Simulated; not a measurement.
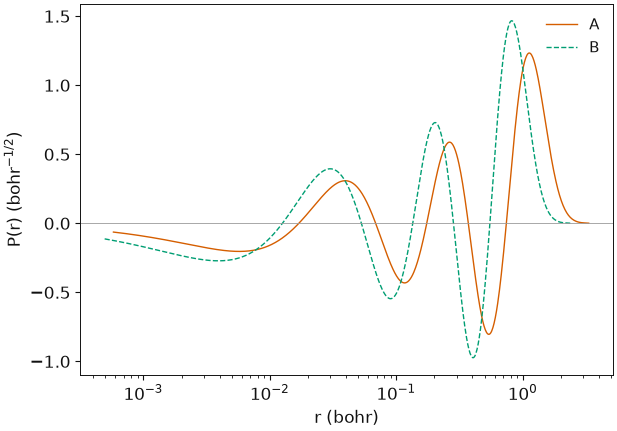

Two nuclei with the same 62 electrons, [Xe] 4f6 6s2 (high spin), were computed: Fr²⁵⁺; No⁴⁰⁺. Method: scalar-relativistic Kohn-Sham, PBE, spin-polarised, spherical densities, finite nucleus; computed with the in-house radial solver.

The plot shows P(r) = r R(r) of the 6s down orbital in both runs (large components where relativistic).

Q: Which curve belongs to which run?

Answer: A is Fr²⁵⁺ (⟨r⟩ = 1.10 bohr, eigenvalue −484.8 eV); B is No⁴⁰⁺ (⟨r⟩ = 0.787 bohr, eigenvalue −1068 eV). The larger nuclear charge pulls the orbital in.

Timing: two timed runs behind this needed 0.29 s of wall time each, on one thread (processor not recorded).
